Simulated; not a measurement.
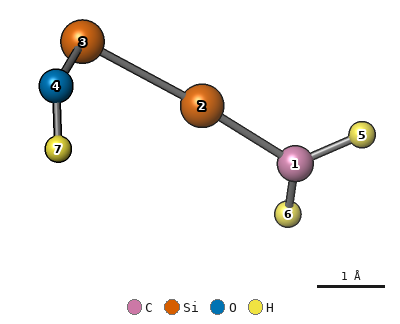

This is the input geometry for a relaxation of CH3OSi2 (charge −1). A ball-and-stick model, seen from a free direction.

The run prepares the start of a later molecular dynamics calculation, from a guessed geometry.

Theory: RKS PBE0/6-31G.

Input file:
```yaml
crystal:
  periodic: [false, false, false]
  atoms:
    - { symbol: C, position_ang: [-0.97589, 1.63502, -0.40543] }
    - { symbol: Si, position_ang: [-0.44504, 0.06252, 0.25129] }
    - { symbol: Si, position_ang: [0.1093, -1.92098, 0.90802] }
    - { symbol: O, position_ang: [1.85794, -2.12924, 0.60965] }
    - { symbol: H, position_ang: [-1.17412, 2.50142, 0.23911] }
    - { symbol: H, position_ang: [-1.53313, 1.71137, -1.34952] }
    - { symbol: H, position_ang: [2.16094, -1.86011, -0.25312] }
total_charge: -1
basis:
  gaussian: { orbitals: "6-31G" }
hamiltonian:
  xc: pbe0
relax:
  f_tol: 0.02
  max_steps: 40
scf:
  lower_state_search: "off"
output:
  orbitals: {}
```

Run as
```bash
dft run input.yaml --threads 1 --pin off --max-ram 2048MiB --backend cpu --events-out ev --progress --plain --runs-dir out
```

Q: Predict the outcome.

A: After 15 accepted moves (18 points after the start) the energy has fallen by 8.73 kcal/mol. Largest force component: 2.4 eV/Å at the start, 0.017 eV/Å at the end. The line search rejected the trial steps at points 5, 9, 17 of the run, counted from 0. Si2 moves most after the best rigid fit: 0.74 Å. By element the largest moves are Si 0.74 Å, H 0.50 Å, O 0.44 Å, C 0.17 Å. Some distances before and after: Si2–Si3 2.162 → 2.385 Å, O4–H7 0.953 → 0.974 Å, Si3–O4 1.786 → 1.795 Å, C1–Si2 1.785 → 1.780 Å. Bond angles that change, for instance: C1–Si2–Si3 175.2° → 124.1°, Si2–Si3–O4 107.9° → 103.4°, Si2–C1–H6 121.9° → 125.1°. Among other motions, groups turn about Si3–O4 by about 30°. The run took 27 s on 1 thread of Arm Neoverse V2, with other jobs on the host, peak memory 0.12 GiB.

History of the run:

| step | E − E(0), kcal/mol | largest force component, eV/Å | note |
| --- | --- | --- | --- |
| 0 | 0.00 | 2.3632 |  |
| 1 | -3.89 | 1.2228 |  |
| 2 | -6.07 | 0.6099 |  |
| 3 | -6.17 | 1.3579 |  |
| 4 | -7.92 | 0.4401 |  |
| 5 | -7.80 | 0.4611 | rejected |
| 6 | -8.36 | 0.2663 |  |
| 7 | -8.50 | 0.1844 |  |
| 8 | -8.58 | 0.2450 |  |
| 9 | -8.46 | 0.4095 | rejected |
| 10 | -8.64 | 0.2765 |  |
| 11 | -8.68 | 0.1295 |  |
| 12 | -8.70 | 0.0738 |  |
| 13 | -8.71 | 0.0618 |  |
| 14 | -8.72 | 0.0578 |  |
| 15 | -8.72 | 0.0392 |  |
| 16 | -8.73 | 0.0200 |  |
| 17 | -8.69 | 0.0550 | rejected |
| 18 | -8.73 | 0.0167 |  |

Final geometry:

```xyz
7

C    -1.0173    1.5187   -0.2956
Si   -0.1389    0.4398    0.8140
Si   -0.0870   -1.9356    0.6083
O     1.6385   -2.2849    0.2601
H    -1.1816    2.5680   -0.0391
H    -1.3907    1.2365   -1.2807
H     2.1770   -1.5425   -0.0670
```

After the run, drawn alike:

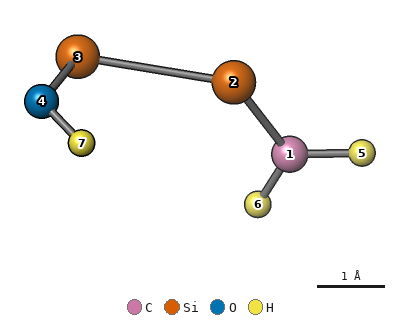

Limits of the set-up: the basis has no polarisation functions, which atoms past neon need; the basis has no diffuse functions, which an anion needs.
